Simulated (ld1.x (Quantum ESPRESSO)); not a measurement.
# A TM potential for rhodium, from input to tests

Do these settings give a usable potential? It is generated, then checked for transferability, scattering, ghosts and hardness.

The numbers are computed with ld1.x (Quantum ESPRESSO) 7.5 (PBE, scalar-relativistic, spin-unpolarised reference atom).

## (1) The atom and the settings

Typed settings, in words:

| Item | Value |
| --- | --- |
| element | rhodium (Rh, Z = 45) |
| type | norm-conserving Troullier–Martins (Kleinman–Bylander form) |
| frozen core | [Kr] |
| valence charge | 9 |
| reference configuration | 4d8 5s1 5p0 |
| partial waves | 5s (bound): rc 2.60 bohr; 5p (bound, empty): rc 4.20 bohr; 4d (bound): rc 1.30 bohr |
| local potential | the d channel |
| core correction | Bessel-smoothed model core inside 1.05 bohr |

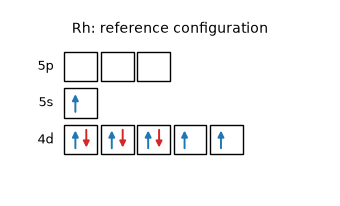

The outer shells as boxes. The arrows follow Hund's rule for the drawing; the calculation itself is spin-unpolarised.

The nodes and maxima of the atom's own shells, from an earlier all-electron run, set the scale for the radii.

All-electron outer shells of the reference configuration (PBE, scalar-relativistic, ld1.x):

```json
{"shell": "4s", "level (eV)": "-82.49", "outermost node (bohr)": "0.47", "outermost maximum (bohr)": "0.88"}
{"shell": "4p", "level (eV)": "-50.42", "outermost node (bohr)": "0.47", "outermost maximum (bohr)": "0.94"}
{"shell": "4d", "level (eV)": "-5.94", "outermost node (bohr)": "0.46", "outermost maximum (bohr)": "1.14"}
{"shell": "5s", "level (eV)": "-4.30", "outermost node (bohr)": "1.19", "outermost maximum (bohr)": "2.63"}
{"shell": "5p", "level (eV)": "-0.85", "outermost node (bohr)": "1.35", "outermost maximum (bohr)": "3.93"}
```

## (2) Generating the potential

The input, Rh.in:

```
 &input
   title='Rh', zed=45., rel=1, dft='PBE', iswitch=3,
   config='[Kr] 4d8 5s1 5p0',
   nld=3, rlderiv=4.55, eminld=-2.0, emaxld=5.0, deld=0.02
 /
 &inputp
   pseudotype=2, tm=.true., lloc=2,
   nlcc=.true., new_core_ps=.true., rcore=1.05,
   file_pseudopw='Rh.UPF', file_wfcaegen='ae.wfc', file_wfcncgen='nc.wfc', file_beta='beta', file_chi='chi'
 /
3
5S  1  0   1.00   0.00  2.60  2.60  0.0
5P  2  1   0.00   0.00  4.20  4.20  0.0
4D  3  2   8.00   0.00  1.30  1.30  0.0
 &test
   configts(1)='4d8 5s1 5p0'
 /
```

On the command line:

```sh
$ ld1.x < Rh.in > Rh.out
```

The output, Rh.out (without the banner and most projector matrices):

```text
     Program LD1 v.7.5
     --------------------------- All-electron run ----------------------------

     Rh
     scalar relativistic calculation

     atomic number is 45.00
     dft =PBE   lsd =0 sic =0 latt =0  beta=0.20 tr2=1.0E-14
     Exchange-correlation= PBE
                           (   1   4   3   4   0   0   0)
     mesh =1233 r(mesh) =  98.82371 a.u. xmin = -7.00 dx = 0.01250
     1 Ry =  13.60569312 eV, c = 137.03599908

     n l     nl                  e(Ry)          e(Ha)          e(eV)
     1 0     1S 1( 2.00)     -1693.3289      -846.6645    -23038.9134
     2 0     2S 1( 2.00)      -245.4905      -122.7453     -3340.0684
     2 1     2P 1( 6.00)      -220.0045      -110.0023     -2993.3141
     3 0     3S 1( 2.00)       -43.8678       -21.9339      -596.8524
     3 1     3P 1( 6.00)       -35.4892       -17.7446      -482.8551
     4 0     4S 1( 2.00)        -6.0632        -3.0316       -82.4943
     4 1     4P 1( 6.00)        -3.7058        -1.8529       -50.4205
     3 2     3D 1(10.00)       -22.0941       -11.0470      -300.6054
     4 2     4D 1( 8.00)        -0.4366        -0.2183        -5.9401
     5 0     5S 1( 1.00)        -0.3160        -0.1580        -4.3000
     5 1     5P 1( 0.00)        -0.0625        -0.0313        -0.8508

     final scf error:  2.7E-15 reached in  34 iterations

     Etot =   -9568.237170 Ry,   -4784.118585 Ha, -130182.498656 eV

     Ekin =    9909.476171 Ry,    4954.738085 Ha,  134825.291786 eV
     Encl =  -23095.705631 Ry,  -11547.852816 Ha, -314233.083280 eV
     Eh   =    3894.991096 Ry,    1947.495548 Ha,   52994.053563 eV
     Exc  =    -276.998804 Ry,    -138.499402 Ha,   -3768.760725 eV

     normalization and overlap integrals

     s(1S/1S) =  1.000000  <r> =   0.0326  <r2> =    0.0014  r(max) =   0.0211
     s(2S/2S) =  1.000000  <r> =   0.1419  <r2> =    0.0237  r(max) =   0.1201
     s(2P/2P) =  1.000000  <r> =   0.1237  <r2> =    0.0187  r(max) =   0.0959
     s(3S/3S) =  1.000000  <r> =   0.3906  <r2> =    0.1746  r(max) =   0.3520
     s(3P/3P) =  1.000000  <r> =   0.3905  <r2> =    0.1772  r(max) =   0.3433
     s(4S/4S) =  1.000000  <r> =   0.9803  <r2> =    1.0896  r(max) =   0.8766
     s(4P/4P) =  1.000000  <r> =   1.0819  <r2> =    1.3435  r(max) =   0.9449
     s(3D/3D) =  1.000000  <r> =   0.3704  <r2> =    0.1640  r(max) =   0.2918
     s(4D/4D) =  1.000000  <r> =   1.5921  <r2> =    3.1759  r(max) =   1.1398
     s(5S/5S) =  1.000000  <r> =   3.3065  <r2> =   12.7169  r(max) =   2.6336
     s(5P/5P) =  1.000000  <r> =   5.3143  <r2> =   34.1679  r(max) =   3.9288

     ------------------------ End of All-electron run ------------------------

     --------------------- Generating NC pseudopotential ---------------------

      Generating local pot.: lloc=2, matching radius rcloc =   1.3000

      Computing core charge for nlcc:

       r > 1.06 : true rho core
      Core charge pseudized with two Bessel functions
      Integrated core pseudo-charge :  11.54

      Wfc   5S  rcut= 2.569  Using Troullier-Martins method

      Wfc   5P  rcut= 4.235  Using Troullier-Martins method

     ------------------- End of pseudopotential generation -------------------

     [... the all-electron block is printed once more ...]


     Computing logarithmic derivative in   4.53628
     Computing logarithmic derivative in   4.53628
     Computing the partial wave expansion
     R is outside the sphere for l=    0 j= 0.00
     R is outside the sphere for l=    1 j= 0.00
       no projector for channel:   2

     ---------------------- Testing the pseudopotential ----------------------

     Rh
     scalar relativistic calculation

     atomic number is 45.00   valence charge is  9.00
     dft =PBE   lsd =0 sic =0 latt =0  beta=0.20 tr2=1.0E-14
     mesh =1233 r(mesh) =  98.82371 xmin = -7.00 dx = 0.01250

     n l     nl             e AE (Ry)        e PS (Ry)    De AE-PS (Ry)
     3 2     4D   1( 8.00)       -0.43659       -0.43658       -0.00001
     1 0     5S   1( 1.00)       -0.31604       -0.31604        0.00000
     2 1     5P   1( 0.00)       -0.06254       -0.06254        0.00000

     eps = 4.8E-15  iter = 10

     Etot =   -9568.237170 Ry,   -4784.118585 Ha, -130182.498656 eV
     Etotps =   -64.751420 Ry,     -32.375710 Ha,    -880.987947 eV

     Ekin =      43.363493 Ry,      21.681747 Ha,     589.990384 eV
     Encl =    -119.360339 Ry,     -59.680170 Ha,   -1623.980146 eV
     Ehrt =      42.453478 Ry,      21.226739 Ha,     577.608988 eV
     Ecxc =     -31.594494 Ry,     -15.797247 Ha,    -429.864993 eV
     (Ecc =     -19.693883 Ry,      -9.846941 Ha,    -267.948923 eV)
     Epseu=       0.386443 Ry,       0.193221 Ha,       5.257821 eV

     ---------------------- End of pseudopotential test ----------------------
```

Run time: 1.6 s. Hardware: 1 thread of Neoverse-V1, shared host. (Generation and the later configuration tests together.)

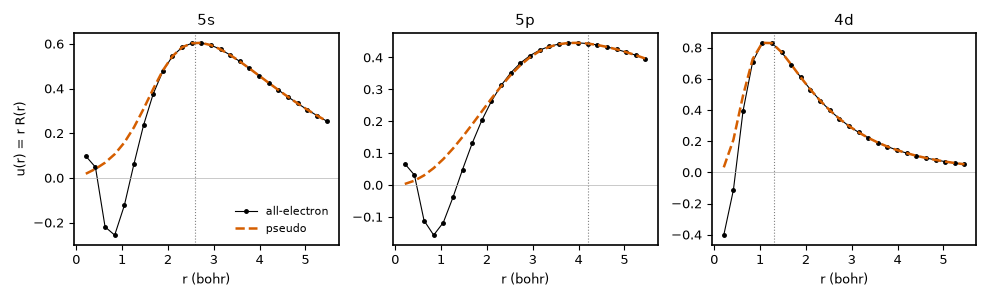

All-electron and pseudo partial waves (5s, 5p, 4d), with the matching radii dotted. The curves join 26 sampled radii, too few to resolve the innermost nodes.

(Continued in part 2 of 2.)
